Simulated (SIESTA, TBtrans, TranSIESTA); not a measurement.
# Transport through 11 atomic layers of AlAs(001), As-terminated, between Pd(100) leads (relaxed at zero bias, lead layers held), part 4 of 4

Aim: how much does the transmission of 11 atomic layers of AlAs(001), As-terminated, between Pd(100) leads (relaxed at zero bias, lead layers held) hang on the level of theory, and what does each level cost? The current runs along the third cell vector; the first and last atoms are layers of the leads.

SIESTA 5.4.2, TranSIESTA 5.4.2 and TBtrans 5.4.2; PBE, numerical atomic orbitals (DZP), PseudoDojo norm-conserving files converted to PSML; other levels are named step by step (the session's first sound run).

So far, transmission at the Fermi level: step 6 (T(E) at 0 V) 0.0129; step 8 (case basis SZP, periodic cell) 0.0112; step 10 (LDA PseudoDojo norm-conserving, case functional LDA, periodic …) 0.0130.

In doubt: a PseudoDojo file used here is known to give poor structures and forces (step 12), which bears on pressures, cells, forces and phonons.

### 12. T(E) at 0 V (run 2)

This step: PBE, numerical atomic orbitals (DZP), PseudoDojo norm-conserving files converted to PSML; Hamiltonian of the periodic cell between leads' self-energies (TBtrans 5.4.2).

TBT.fdf

```
TS.Voltage 0 eV
TBT.HS DEV.TSHS
%block TBT.k
  28 0 0 0.0
  0 28 0 0.0
  0 0 1 0.0
%endblock TBT.k
%block TBT.Contour.line
  from -0.62 eV to 0.62 eV
  delta 0.04 eV
  method mid-rule
%endblock TBT.Contour.line
TBT.T.Bulk true
TBT.DOS.Gf true
TBT.T.Eig 0
TBT.Elecs.Eta 0.0001 eV
%include DEV.fdf
```

Launch:

```sh
> OMP_NUM_THREADS=1 mpirun -n 4 tbtrans TBT.fdf > dense.tbt0.out
```

Log:

```text
[set-up: chosen lines alone; mixer, timer, moment and ruler lines and repeats of a warning are left out throughout]
                           *  WELCOME TO TBtrans  *
reinit: Reading from file TBT.fdf
reinit: System Label: DEV
tbt: Number of transport k-points = 394
tbt: Electronic temperature (reference)             =  300.0000 K
tbt: No applied bias
tbt:           >> Electrodes <<
tbt: >> Left
tbt:   Chemical shift                               =    0.000000 eV
tbt:   Electronic temperature                       =  300.000000 K
[...]
tbt:   Electronic temperature                       =  300.000000 K
tbt:   Electrode self-energy imaginary Eta          =  0.1000E-03 eV
ts:              >> TBtrans contour <<
 Left principal cell is perfect!
 Right principal cell is perfect!
Region (21): [A]-device
  [ 9 -- 29 ]
  [ 1 -- 8 ]
  [ 9 -- 14 ]
  [ 30 -- 37 ]
  [ 23 -- 29 ]
Region (4): [TRI] device region
tbt: [memory] sum of electrode and sparse: 16.098 MB
tbt: Estimated file size of DEV.TBT.nc: 31.236 MB
[...]
Currents (ensure entire Fermi function window):
Left -> Right, V [V] / I [A]:  0.00000     V /  0.00000     A
Left -> Right, V [V] / P [W]:  0.00000     V /  0.00000     W
```

Wall time 17 min (4 MPI ranks of Arm Neoverse V2, shared host); peak memory 0.25 GiB.

One spin. The transmission by energy, zero at the Fermi level:

```tsv
energy (eV)	transmission
-0.600	0.00629
-0.520	0.00611
-0.440	0.00631
-0.400	0.00663
-0.320	0.00724
-0.240	0.00911
-0.160	0.00851
-0.120	0.00966
-0.040	0.00993
0.000	0.00996
0.040	0.0124
0.120	0.00970
0.160	0.0125
0.240	0.0174
0.320	0.00562
0.400	0.00525
0.440	0.00519
0.520	0.00471
0.600	0.00725
```

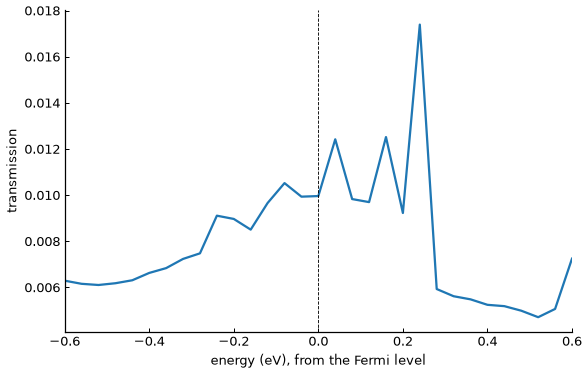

Transmission against energy.

The conductance is 0.0105 G0, 3.2 % over that of the case periodic cell. Per area that is a resistance of 0.191 Ω µm².

### 13. Levels compared

This step: transmission of one junction over levels of basis, functional and code, with cost (SIESTA post-processed).

The levels are set side by side. They share one geometry, unless a row names other leads, so they differ by the settings that each row names.

Times from shared hosts; unsound rungs are left out. Ladder, by row:

```tsv
level	program	T at E_F, sum over listed spins	conductance (G0)	r.m.s. of T(E) from the first row	core-minutes, all zero-bias steps
periodic cell	TBtrans	0.01288	0.01019	0	72.84
basis SZP, periodic cell	TBtrans	0.01124	0.01042	0.003443	28.82
functional LDA, periodic cell	TBtrans	0.01298	0.01122	0.001798	74.22
periodic cell, transverse k mesh 28×28	TBtrans	0.00996	0.01052	0.003443	121
```

1e-10 stands for smaller values and for energies where a level's lead has no channel. Transmission against energy, zero at the Fermi level:

```tsv
energy (eV)	periodic cell	basis SZP, periodic cell	functional LDA, periodic cell	periodic cell, transverse k mesh …
-0.600	0.00646	0.00707	0.00734	0.00629
-0.520	0.00594	0.00667	0.00661	0.00611
-0.400	0.00636	0.00662	0.00745	0.00663
-0.320	0.00858	0.00864	0.0103	0.00724
-0.200	0.0102	0.0102	0.0118	0.00897
-0.120	0.0104	0.0109	0.0113	0.00966
0.000	0.0129	0.0112	0.0130	0.00996
0.120	0.00734	0.0141	0.00953	0.00970
0.160	0.0264	0.00956	0.0212	0.0125
0.200	0.00975	0.00538	0.0130	0.00923
0.240	0.00624	0.00560	0.00775	0.0174
0.320	0.00652	0.00686	0.00770	0.00562
0.400	0.00478	0.00437	0.00628	0.00525
0.480	0.00452	0.00469	0.00604	0.00499
0.600	0.00536	0.00352	0.00750	0.00725
```

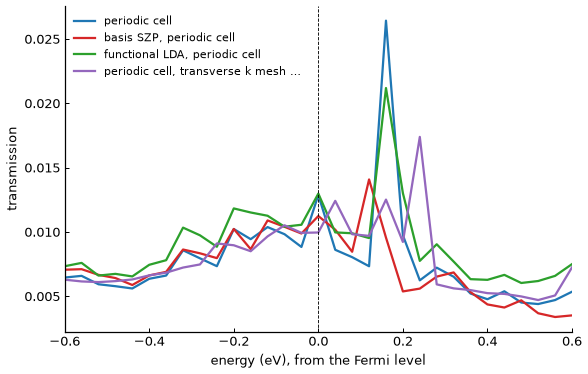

Transmission, plotted against energy.

### 14. Results

| Property | Result |
| --- | --- |
| conductance, periodic cell | 0.0102 G₀ |
| conductance, basis SZP, periodic cell | 0.0104 G₀ |
| conductance, functional LDA, periodic cell | 0.0112 G₀ |
| conductance, periodic cell, transverse k mesh 28×28 | 0.0105 G₀ |
| largest force component left on a free atom in the relaxation shown, at its settings | 0.0791 eV/Å |

What this shows: The conductance is 0.0102 G0 by periodic cell and spans 0.0102 (periodic cell) to 0.0112 G0 (functional LDA, periodic cell) over the 4 levels of the ladder counted here; side tests aren't counted. So the choice hardly matters here. In the case periodic cell the junction passes 0.32 % of what the lead's channels allow. Among rungs that give a conductance the cost spans 29 to 121 core-minutes on shared hosts, where costs within about 30 % count as alike and the number of cycles enters too; among the ladder's rungs the cheapest within 10 % of the conductance by periodic cell is basis SZP, periodic cell, a match at the Fermi level that need not hold over the whole curve. In the case periodic cell T(E) doesn't run one way near the Fermi level; it lies from 0.0080 to 0.013 within 0.08 eV. T(E) is not on one transverse mesh throughout (14×14 and 28×28), so differences between cases hold the meshes' errors too. The barrier is strained to the lead's lattice, with one termination and registry; semilocal functionals give it too small a gap. Of the session's 16 records, 4 are not shown: repeated electrode runs and relaxations, cycles of the same form as earlier ones, some side tests of settings, or summaries that rest on unsound runs.

[Logs are printed without paths, hosts, clocks, repeated set-up lines and the standing remarks that a program may print on its own settings, such as how far it seeks lower states.]

[Hosts, paths, dates, database ids (printed as entryN), source tags and the programs' standing remarks are cut or masked in the printed files.]

[The hand estimate by Mott's formula is printed only where it lies within 25 % of the full integral.]
